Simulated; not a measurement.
## Run report: YbSn, single-point calculation

System: YbSn (P4/mmm, 2 atoms in the cell).
Method: DFT, PBE, plane waves, PAW, no spin polarisation.

The structure was built on a prototype by a generator; it need not be a known phase. Figures and captions count atoms from 1; the log counts them from 0 in places.

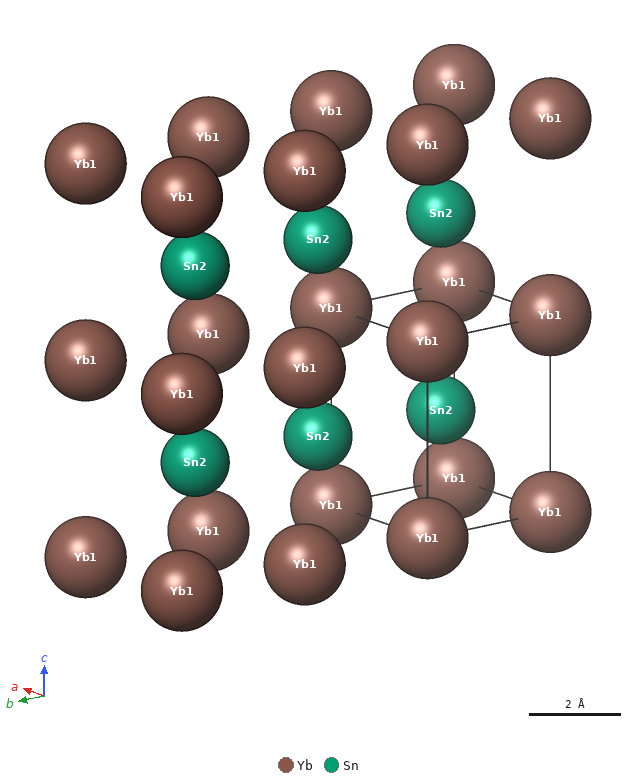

**Figure 1.** The structure (spheres-only view of the cell of the calculation, repeated 1 × 3 × 2, seen at an oblique angle; atoms are numbered from 1 in the order of the input). An atom can appear more than once, as a periodic image.

Input:
```yaml
crystal:
  lattice:
    - [3.4564176509, 0.0, 0.0]
    - [0.0, 3.4564176509, 0.0]
    - [0.0, 0.0, 4.5303759923]
  atoms:
    - { symbol: Yb, position: [0.0, 0.0, 0.0] }
    - { symbol: Sn, position: [0.5, 0.5, 0.5] }
basis:
  ecutwfc: 420
  ecutrho_ratio: 4
kpoints:
  mp_grid: { grid: [6, 6, 5] }
hamiltonian:
  xc: pbe
scf:
  occupations: { method: gaussian, width: 0.05 }
output:
  forces: true
  stress: true
  write_density: true
  write_potential: true
  elf: true
  volumetric_format: npy
```

Launch command:
```bash
dft run input.yaml --threads 4 --pin off --max-ram 6144MiB --backend cpu --events-out ev --progress --plain --runs-dir out
```

What the program printed:
```
Engine: dft, aarch64-unknown-linux-gnu
Pseudopotentials: kind: paw
Pseudopotential: Yb, paw, valence charge 24, recommended cutoff 420 eV (normal), Yb.paw
Pseudopotential: Sn, paw, valence charge 14, recommended cutoff 420 eV (normal), Sn.paw
Functional definition: PBE
  parameter kappa = 0.804
  parameter beta = 0.06672455060314922
  exchange = pbe_x(kappa = kappa, mu = beta*pi^2/3)
  correlation = pbe_c(beta = beta)
Crystal: 2 atoms, lattice volume = 54.124 Å³
Basis set: ecut = 420 eV, 1035 PW (Γ), exchange–correlation on 48×48×64 points (8 copies of the dense FFT grid, shifted against one another)
Bands: 23, of which v1, the nominal top of the filled ones, is band 19 counted from 1 (18 counted from 0)
Symmetry: 16 space group operations
Space group: P4/mmm (ITA 123), of the structure as read, at distance tolerance 3.8e-5 Å
k-points: 30 of 180
Non-local potential: Yb, projectors of the file, l = 0: 3, l = 1: 2, l = 2: 2, l = 3: 3
Non-local potential: Sn, projectors of the file, l = 0: 2, l = 1: 2, l = 2: 2, l = 3: 2
PAW form: soft (Blöchl's): semilocal exchange-correlation on the pseudo side does not see the compensation charge
PAW one-centre angular grid: Yb, 590 points (default); XC on 64 Gauss nodes
PAW one-centre angular grid: Sn, 590 points (default); XC on 64 Gauss nodes
Initial density: superposition of atomic densities (neutral atoms: chi_scale 0, normalization atom), corrected by the library's trained network
Initial wavefunctions: pseudopotential atomic-orbital guess
Functional: x = pbe(κ = 0.804, μ = 0.2195149727645171), c = pbe(β = 0.06672455060314922)
SCF iter   1: F=—  HF=-19820.461567 eV  |F-HF|=—  |Δ(HF+E_count)|=         —  Δρ=1.10e-2  dr2=6.56e-2  ethr=1.77e-3  ⟨swp⟩=5.9  Hψ=3126  notcnv=0
preconditioner: auto → Resta (q_TF=auto, 2.572 Å⁻¹)  ε∞=6.2  [insulator: Δε(μ)=0.062 eV  Ē_g=13.244 eV  σ=0.050 eV  W_gap=0.58  n_scr=18 (ndim 8)  ℏωp=30.3 eV  f_vac=0.000  D(μ)=1.27/eV (n_scr^D=6)  ε∞_Penn≈6.2]
SCF iter   2: F=—  HF=-19820.451894 eV  |F-HF|=—  |Δ(HF+E_count)|=   9.67e-3  Δρ=3.72e-3  dr2=9.64e-3  ethr=1.73e-4  ⟨swp⟩=2.0  Hψ=1507  notcnv=0  defer=1
SCF iter   3: F=—  HF=-19820.449836 eV  |F-HF|=—  |Δ(HF+E_count)|=   2.06e-3  Δρ=1.18e-3  dr2=1.26e-3  ethr=2.54e-5  ⟨swp⟩=1.5  Hψ=759  notcnv=0  defer=1
SCF iter   4: F=—  HF=-19820.449719 eV  |F-HF|=—  |Δ(HF+E_count)|=   1.17e-4  Δρ=2.68e-4  dr2=2.34e-5  ethr=3.31e-6  ⟨swp⟩=2.0  Hψ=1052  notcnv=0  defer=1
SCF iter   5: F=—  HF=-19820.449742 eV  |F-HF|=—  |Δ(HF+E_count)|=   2.31e-5  Δρ=1.06e-4  dr2=1.25e-5  ethr=6.15e-8  ⟨swp⟩=2.2  Hψ=1264  notcnv=0  defer=1
SCF iter   6: F=—  HF=-19820.449739 eV  |F-HF|=—  |Δ(HF+E_count)|=   3.40e-6  Δρ=4.47e-5  dr2=1.16e-6  ethr=3.30e-8  ⟨swp⟩=2.4  Hψ=1176  notcnv=0  defer=1
SCF iter   7: F=-19820.449738 eV  HF=-19820.449739 eV  |F-HF|=4.43e-8  |Δ(HF+E_count)|=   3.37e-7  Δρ=8.50e-6  dr2=4.22e-8  ethr=2.63e-10  ⟨swp⟩=10.1  Hψ=6187  notcnv=0
the search or the solves at the SCF's close seem to have found levels that the self-consistency loop had missed (the run counts 1). By its estimate they hold under 1e-12 electrons; where the run keeps them, the occupations were computed again with them
SCF 1 converged in 7 iterations: F = -19820.449738 eV  dr2 = 4.22e-8
  greatest PAW one-centre occupation: 0.997 electrons in one spin orbital (limit 2), on the Yb atom at site 0 (counted from 0), in its partial waves of l = 0
SCF converged after 7 iterations
Free energy (F): -19820.449738 eV
Harris-Foulkes:  -19820.449739 eV  (|F-HF|=4.43e-8)
Internal energy: -19820.447810 eV  (E = F + TS)
E sigma→0 (E₀):  -19820.448774 eV
Entropy (-TS):   -0.001929 eV (-0.964 meV/atom)
Fermi energy:    12.780103 eV
--- Per-component energies (eV) ---
  E_band       = -1.341886
  E_kinetic    = 544.271715
  E_local      = -6803.612241  (includes V_loc(G=0)·N_el)
  E_nonlocal   = 515.456987
  E_hartree    = 3140.917372
  E_xc         = -547.235326
  E_vxc        = -301.361120  (∫ρ·V_xc dr)
  E_paw        = -11489.858383  (= ΣΔE_a)
  E_vpaw       = -237.928210  (= ΣTr[D̂ρ^β])
  E_aug_tail   = 0.000002  (compensation charges beyond the density's cutoff)
  E_ewald      = -5180.387935
  E_smearing   = -0.001929  (= −TS)
  E_closure    = 0.000000  (closes the sum)
  Σ components = -19820.449738   (vs F -19820.449738, Δ=0.00e0)
--- Forces (eV/Å), atoms counted from 1 ---
  atom   1  Yb    -0.00000000    -0.00000000     0.00000000
  atom   2  Sn     0.00000000     0.00000000     0.00000000
  max |Σ_I F_I| component: 1.56e-29 eV/Å
--- Stress (GPa, compression-positive) ---
       -0.153607       0.000000       0.000000
        0.000000      -0.153607       0.000000
        0.000000       0.000000       0.806140
  P = ⅓ Tr σ = 0.1663 GPa (1.663 kbar)
--- Band table (eV; the first three rows and the last of 30) ---
  k-point 0: bands = ["-38.7798", "-11.1599", "-11.0150", "-11.0150", "-8.4774", "-8.3658", "-8.3247", "-8.3160", "-8.3160", "3.2883", "11.7252", "11.9941", "12.3140", "12.3621", "12.3621", "12.3973", "12.3973", "12.4087", "12.7042", "13.5186", "16.2478", "16.2478", "17.6248"]
  k-point 1: bands = ["-38.7797", "-11.1726", "-11.0163", "-11.0163", "-8.4772", "-8.3657", "-8.3217", "-8.3132", "-8.3132", "3.5781", "9.6869", "12.3084", "12.3618", "12.3674", "12.3674", "12.4079", "12.4079", "12.4087", "13.5927", "14.1814", "15.4909", "15.4909", "18.6974"]
  k-point 2: bands = ["-38.7795", "-11.1930", "-11.0185", "-11.0185", "-8.4769", "-8.3656", "-8.3168", "-8.3087", "-8.3087", "4.2094", "7.9882", "12.3001", "12.3659", "12.3730", "12.3730", "12.4087", "12.4317", "12.4317", "13.7213", "14.8527", "14.8527", "15.5853", "19.1967"]
  k-point 29: bands = ["-38.7507", "-11.3372", "-11.3372", "-11.1065", "-8.4269", "-8.3374", "-8.3374", "-8.2966", "-8.2506", "7.9557", "10.1027", "10.1027", "10.7286", "12.3540", "12.3540", "12.4182", "12.4182", "12.4223", "12.4288", "12.4898", "15.1836", "16.3875", "16.3875"]
```

File v_z.tsv:
```
# z_ang	v_es[eV]	v_tot[eV]
# format = dft-planar-average/11
# xc	pbe
# density_cutoff_ev	1680
# datasets	Yb=:simpson_from_first_knot:soft	Sn=:simpson_from_first_knot:soft
# lattice	3.456417651	0.000000000	0.000000000
# lattice	0.000000000	3.456417651	0.000000000
# lattice	0.000000000	0.000000000	4.530375992
# sites	2
# site	70	0.000000000	0.000000000	0.000000000
# site	50	1.728208825	1.728208825	2.265187996
0.000000	3.638739e-1	-1.092218e1
0.141574	7.902049e-1	-1.041281e1
0.283148	1.986886e0	-8.974076e0
0.424723	3.729778e0	-6.845139e0
0.566297	5.735496e0	-4.350320e0
0.707871	7.755807e0	-1.810013e0
0.849445	9.568336e0	4.525408e-1
0.991020	1.088633e1	2.076763e0
1.132594	1.143071e1	2.722132e0
1.274168	1.112413e1	2.315528e0
1.415742	1.026439e1	1.135339e0
1.557317	9.426453e0	-2.625065e-1
1.698891	9.127888e0	-1.293690e0
1.840465	9.515413e0	-1.729760e0
1.982039	1.033823e1	-1.670935e0
2.123614	1.112809e1	-1.423510e0
2.265188	1.144975e1	-1.297637e0
2.406762	1.112809e1	-1.423510e0
2.548336	1.033823e1	-1.670935e0
2.689911	9.515413e0	-1.729760e0
2.831485	9.127888e0	-1.293690e0
2.973059	9.426453e0	-2.625065e-1
3.114633	1.026439e1	1.135339e0
3.256208	1.112413e1	2.315528e0
3.397782	1.143071e1	2.722132e0
3.539356	1.088633e1	2.076763e0
3.680930	9.568336e0	4.525408e-1
3.822505	7.755807e0	-1.810013e0
3.964079	5.735496e0	-4.350320e0
4.105653	3.729778e0	-6.845139e0
4.247227	1.986886e0	-8.974076e0
4.388802	7.902049e-1	-1.041281e1
```

Key numbers:

| quantity | value |
| --- | --- |
| outcome | converged |
| space group (tolerance 0.01 Å) | P4/mmm (123) |
| electrons treated | 38 |
| free energy | −19820.4497 eV |
| Fermi energy | 12.780 eV |
| pressure | 0.17 GPa |
| largest force (length of the vector) | under 0.001 eV/Å |
| hardware | 4 threads of Arm Neoverse V1, 24 GiB of memory available, shared host |
| wall time | 1.1 s (CPU time 3.6 s) |
| peak memory | 0.36 GiB |

Notes:

Settings chosen away from the usual ones: kpoints.mp_grid.grid = [6, 6, 5]. These settings are looser than, or depart from, a standard set-up, so the numbers are not reference values for this system.
